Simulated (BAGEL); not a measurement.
**doublet CH6NSi2 at 4 levels**

Aim: a comparison of 4 runs (UHF/STO-3G, ROHF/6-31G*, UHF/6-31G*, ROHF/def2-SVP) of doublet CH6NSi2. 

The results are computed with BAGEL 1.2.2.

### 1 The molecule

CH6NSi2: 10 atoms, total charge 0, spin state doublet. As SMILES of the parent species, `C1[SiH2][N-][SiH2]1`. Geometry: relaxed at GFN2-xTB. That shape belongs to the parent species and isn't relaxed for this state.

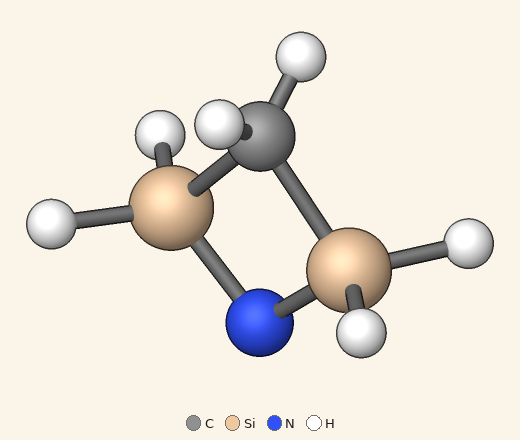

The structure, seen from a chosen angle (carbon grey, silicon light orange, nitrogen blue, hydrogen white).

### 2 The energy at UHF/STO-3G (density fitting with qzvpp-jkfit) (run 1)

Input file job.json:

```json
{ "bagel" : [

{
  "title" : "molecule",
  "basis" : "sto-3g",
  "df_basis" : "qzvpp-jkfit",
  "angstrom" : true,
  "geometry" : [
    { "atom" : "C", "xyz" : [   -0.814180,    0.521550,   -0.070430 ] },
    { "atom" : "Si", "xyz" : [   -0.278590,   -1.310990,    0.002600 ] },
    { "atom" : "N", "xyz" : [    1.377070,   -0.882450,    0.129230 ] },
    { "atom" : "Si", "xyz" : [    1.070260,    0.803760,    0.068490 ] },
    { "atom" : "H", "xyz" : [   -1.286880,    0.851770,   -0.996300 ] },
    { "atom" : "H", "xyz" : [   -1.418460,    0.880900,    0.763610 ] },
    { "atom" : "H", "xyz" : [   -0.927480,   -2.036330,    1.135660 ] },
    { "atom" : "H", "xyz" : [   -0.740510,   -2.070450,   -1.198320 ] },
    { "atom" : "H", "xyz" : [    1.421510,    1.647480,    1.249930 ] },
    { "atom" : "H", "xyz" : [    1.597250,    1.594770,   -1.084460 ] }
  ]
},
{ "title" : "uhf", "nopen" : 1 },
{ "title" : "print", "file" : "orbitals.molden", "orbitals" : true }

]}
```

The run is started by

```sh
BAGEL_NUM_THREADS=1 BAGEL job.json > job.out
```

Standard output:

```text
* using 1 threads per process

  ===============================================================
  ===============================================================

  *** Geometry ***

  { "atom" : "C", "xyz" : [     -1.538577,      0.985587,     -0.133093 ] },
  { "atom" : "Si", "xyz" : [     -0.526459,     -2.477412,      0.004913 ] },
  { "atom" : "N", "xyz" : [      2.602285,     -1.667589,      0.244209 ] },
  { "atom" : "Si", "xyz" : [      2.022498,      1.518886,      0.129427 ] },
  { "atom" : "H", "xyz" : [     -2.431851,      1.609612,     -1.882734 ] },
  { "atom" : "H", "xyz" : [     -2.680501,      1.664660,      1.443014 ] },
  { "atom" : "H", "xyz" : [     -1.752683,     -3.848106,      2.146086 ] },
  { "atom" : "H", "xyz" : [     -1.399361,     -3.912583,     -2.264497 ] },
  { "atom" : "H", "xyz" : [      2.686265,      3.113286,      2.362025 ] },
  { "atom" : "H", "xyz" : [      3.018365,      3.013679,     -2.049332 ] },

  Number of auxiliary basis functions:      516

  Since a DF basis is specified, we compute 2- and 3-index integrals:
    o Being stored without compression. Storage requirement is 0.005 GB

  Number of basis functions:       34
  Number of electrons      :       47

    * METHOD: MOLECULE                             0.21

  *** Open-shell HF ***

  === Nuclear Repulsion ===
   216.6938094988

      * DIIS with orbital gradients will be used.

  === UHF iteration (sto-3g) ===
      0       -665.72735350          0.02423804           0.05
      1       -665.80500622          0.00758872           0.05
      2       -665.81464929          0.00231871           0.05
      3       -665.81563260          0.00068124           0.05
      4       -665.81586839          0.00008924           0.05
      5       -665.81589409          0.00003298           0.05
      6       -665.81590990          0.00000892           0.05
      7       -665.81591347          0.00000512           0.05
      8       -665.81591474          0.00000392           0.05
      9       -665.81591517          0.00000251           0.05
     10       -665.81591521          0.00000230           0.05
     11       -665.81591524          0.00000176           0.05
     12       -665.81591524          0.00000038           0.05
     13       -665.81591526          0.00000010           0.05
     14       -665.81591526          0.00000006           0.05
     15       -665.81591526          0.00000003           0.05
     16       -665.81591526          0.00000001           0.05
    * SCF iteration converged.

    * S^2 (UHF) is 0.7599

    * Permanent dipole moment:
           (    0.220941,    -0.141459,     0.022757) a.u.

    * METHOD: UHF                                  0.94

    * METHOD: PRINT                                0.00

  ===============================================================
```

Run time: 1.3 s. Hardware: 1 thread of Arm Neoverse V1, shared host.

### 3 The energy at ROHF/6-31G(d) (density fitting with qzvpp-jkfit, spherical functions) (run 2)

Input file hf.json:

```json
{ "bagel": [

{
  "title": "molecule",
  "basis": "6-31gs.json",
  "df_basis": "qzvpp-jkfit",
  "angstrom": "true",
  "geometry": [
    { "atom": "C", "xyz": [   -0.814180,    0.521550,   -0.070430 ] },
    { "atom": "Si", "xyz": [   -0.278590,   -1.310990,    0.002600 ] },
    { "atom": "N", "xyz": [    1.377070,   -0.882450,    0.129230 ] },
    { "atom": "Si", "xyz": [    1.070260,    0.803760,    0.068490 ] },
    { "atom": "H", "xyz": [   -1.286880,    0.851770,   -0.996300 ] },
    { "atom": "H", "xyz": [   -1.418460,    0.880900,    0.763610 ] },
    { "atom": "H", "xyz": [   -0.927480,   -2.036330,    1.135660 ] },
    { "atom": "H", "xyz": [   -0.740510,   -2.070450,   -1.198320 ] },
    { "atom": "H", "xyz": [    1.421510,    1.647480,    1.249930 ] },
    { "atom": "H", "xyz": [    1.597250,    1.594770,   -1.084460 ] }
  ]
},
{
  "title": "rohf",
  "nopen": 1
},
{
  "title": "print",
  "file": "orbitals.molden",
  "orbitals": "true"
}

]}
```

The basis set 6-31G* is read from a file made from the Basis Set Exchange's data (not shown).

The run is started by

```sh
BAGEL_NUM_THREADS=1 BAGEL hf.json > hf.out
```

Standard output:

```text
* using 1 threads per process

  ===============================================================
  ===============================================================

  *** Geometry ***

  { "atom" : "C", "xyz" : [     -1.538577,      0.985587,     -0.133093 ] },
  { "atom" : "Si", "xyz" : [     -0.526459,     -2.477412,      0.004913 ] },
  { "atom" : "N", "xyz" : [      2.602285,     -1.667589,      0.244209 ] },
  { "atom" : "Si", "xyz" : [      2.022498,      1.518886,      0.129427 ] },
  { "atom" : "H", "xyz" : [     -2.431851,      1.609612,     -1.882734 ] },
  { "atom" : "H", "xyz" : [     -2.680501,      1.664660,      1.443014 ] },
  { "atom" : "H", "xyz" : [     -1.752683,     -3.848106,      2.146086 ] },
  { "atom" : "H", "xyz" : [     -1.399361,     -3.912583,     -2.264497 ] },
  { "atom" : "H", "xyz" : [      2.686265,      3.113286,      2.362025 ] },
  { "atom" : "H", "xyz" : [      3.018365,      3.013679,     -2.049332 ] },

  Number of auxiliary basis functions:      516

  Since a DF basis is specified, we compute 2- and 3-index integrals:
    o Being stored without compression. Storage requirement is 0.024 GB

  Number of basis functions:       76
  Number of electrons      :       47

    * METHOD: MOLECULE                             0.29

  *** Open-shell HF ***

  === Nuclear Repulsion ===
   216.6938094988

      * DIIS with orbital gradients will be used.

  === ROHF iteration (6-31gs.json) ===
      0       -673.22064855          0.04527978           0.13
      1       -673.39660667          0.03581478           0.13
      2       -673.50445143          0.02389514           0.12
      3       -673.58588953          0.00334594           0.12
      4       -673.59153607          0.00136266           0.12
      5       -673.59256602          0.00046250           0.12
[... 18 lines of this table left out ...]
     24       -673.59277024          0.00000001           0.13
     25       -673.59277024          0.00000001           0.12
    * SCF iteration converged.

    * S^2 (ROHF) is 0.7500

    * Permanent dipole moment:
           (    0.353907,    -0.226603,     0.035236) a.u.

    * METHOD: ROHF                                 3.32

    * METHOD: PRINT                                0.02

  ===============================================================
```

Wall time 3.9 s (1 thread of Arm Neoverse V1, shared host); peak memory 0.12 GiB.

Run 3 isn't shown in full; the table further down has it.

### 4 A single-point energy at ROHF/def2-SVP (density fitting with qzvpp-jkfit) (run 4)

Input file input.json:

```json
{ "bagel" : [

{
  "title" : "molecule",
  "basis" : "svp",
  "df_basis" : "qzvpp-jkfit",
  "angstrom" : true,
  "geometry" : [
    { "atom" : "C", "xyz" : [   -0.814180,    0.521550,   -0.070430 ] },
    { "atom" : "Si", "xyz" : [   -0.278590,   -1.310990,    0.002600 ] },
    { "atom" : "N", "xyz" : [    1.377070,   -0.882450,    0.129230 ] },
    { "atom" : "Si", "xyz" : [    1.070260,    0.803760,    0.068490 ] },
    { "atom" : "H", "xyz" : [   -1.286880,    0.851770,   -0.996300 ] },
    { "atom" : "H", "xyz" : [   -1.418460,    0.880900,    0.763610 ] },
    { "atom" : "H", "xyz" : [   -0.927480,   -2.036330,    1.135660 ] },
    { "atom" : "H", "xyz" : [   -0.740510,   -2.070450,   -1.198320 ] },
    { "atom" : "H", "xyz" : [    1.421510,    1.647480,    1.249930 ] },
    { "atom" : "H", "xyz" : [    1.597250,    1.594770,   -1.084460 ] }
  ]
},
{
  "title" : "rohf",
  "nopen" : 1
},
{
  "title" : "print",
  "file" : "orbitals.molden",
  "orbitals" : true
}

]}
```

The run is started by

```sh
BAGEL_NUM_THREADS=1 BAGEL input.json > input.out
```

Standard output:

```text
* using 1 threads per process

  ===============================================================
  ===============================================================

  *** Geometry ***

  { "atom" : "C", "xyz" : [     -1.538577,      0.985587,     -0.133093 ] },
  { "atom" : "Si", "xyz" : [     -0.526459,     -2.477412,      0.004913 ] },
  { "atom" : "N", "xyz" : [      2.602285,     -1.667589,      0.244209 ] },
  { "atom" : "Si", "xyz" : [      2.022498,      1.518886,      0.129427 ] },
  { "atom" : "H", "xyz" : [     -2.431851,      1.609612,     -1.882734 ] },
  { "atom" : "H", "xyz" : [     -2.680501,      1.664660,      1.443014 ] },
  { "atom" : "H", "xyz" : [     -1.752683,     -3.848106,      2.146086 ] },
  { "atom" : "H", "xyz" : [     -1.399361,     -3.912583,     -2.264497 ] },
  { "atom" : "H", "xyz" : [      2.686265,      3.113286,      2.362025 ] },
  { "atom" : "H", "xyz" : [      3.018365,      3.013679,     -2.049332 ] },

  Number of auxiliary basis functions:      516

  Since a DF basis is specified, we compute 2- and 3-index integrals:
    o Being stored without compression. Storage requirement is 0.036 GB

  Number of basis functions:       94
  Number of electrons      :       47

    * METHOD: MOLECULE                             0.28

  *** Open-shell HF ***

  === Nuclear Repulsion ===
   216.6938094988

      * DIIS with orbital gradients will be used.

  === ROHF iteration (svp) ===
      0       -673.06315628          0.03343706           0.16
      1       -673.23816423          0.02404611           0.16
      2       -673.32035341          0.01420286           0.16
      3       -673.36593849          0.00252988           0.16
      4       -673.37018372          0.00106443           0.16
      5       -673.37099710          0.00031333           0.16
[... 20 lines of this table left out ...]
     26       -673.37116495          0.00000001           0.16
     27       -673.37116495          0.00000001           0.16
    * SCF iteration converged.

    * S^2 (ROHF) is 0.7500

    * Permanent dipole moment:
           (    0.328031,    -0.210096,     0.034794) a.u.

    * METHOD: ROHF                                 4.70

    * METHOD: PRINT                                0.02

  ===============================================================
```

It took 5.4 s on 1 thread of Arm Neoverse V1, shared host; peak memory 0.14 GiB.

### 5 Overview of the runs

| run | level | energy (Eh) | dipole moment (D) | ⟨S²⟩ | wall time |
| --- | --- | --- | --- | --- | --- |
| 1 | UHF/STO-3G (density fitting with qzvpp-jkfit) | -665.815915 | 0.67 | 0.760 | 1.3 s |
| 2 | ROHF/6-31G* (density fitting with qzvpp-jkfit, spherical functions) | -673.592770 | 1.07 | 0.750 | 3.9 s |
| 3 | UHF/6-31G* (density fitting with qzvpp-jkfit, spherical functions) | -673.596535 | 1.08 | 0.758 | 4.5 s |
| 4 | ROHF/def2-SVP (density fitting with qzvpp-jkfit) | -673.371165 | 0.99 | 0.750 | 5.4 s |

### 6 Summary of results

| quantity | value |
| --- | --- |
| run 4: total energy | -673.37116 Eh |
| run 4: dipole moment | 0.99 D |
| run 4: ⟨S²⟩ | 0.750 |

**Reading.** The dipole moment (its size) runs from 0.67 D (UHF/STO-3G) to 1.08 D (UHF/6-31G*). In run 1 the basis is minimal, so the values are rough. All runs together took 15 s, the longest 5.4 s.
